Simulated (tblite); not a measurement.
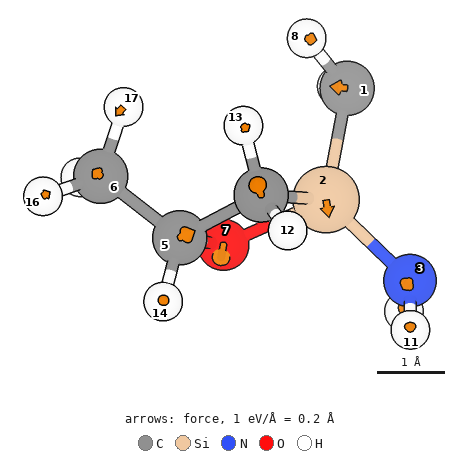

Starting geometry of C4H10NOSi (multiplicity 2) with the computed forces as orange arrows. The picture is a ball-and-stick view, seen from a free direction.

Computed with tblite, GFN2-xTB geometry optimisation, gas phase. 

**Is this structure relaxed? If not, where do the atoms go?**

It isn't relaxed: the largest force vector, on the O atom, is 3.60 eV/Å. The final displacements follow the starting forces only in part (cosine between the two patterns 0.32). The energy falls by 115.7 kJ/mol in 136 geometry steps. The largest move after the best rigid fit is that of an H atom, 1.30 Å. Largest moves by element: H 1.30 Å, C 0.30 Å, Si 0.21 Å, N 0.18 Å, O 0.17 Å. Near-neighbour distances that change, for instance: C–Si 1.844 → 1.930 Å, H–N 1.059 → 1.004 Å, C–O 1.381 → 1.435 Å, O–Si 1.710 → 1.660 Å. Bond angles that change, for instance: Si–C–H 109.2° → 122.9°, Si–N–H 108.1° → 118.5°, Si–C–H 112.3° → 121.1°. Among other motions, torsion angles change about N–Si by about 90°, C–C by about 40°. The run took 0.98 s on 1 thread of Arm Neoverse V1 (shared host).
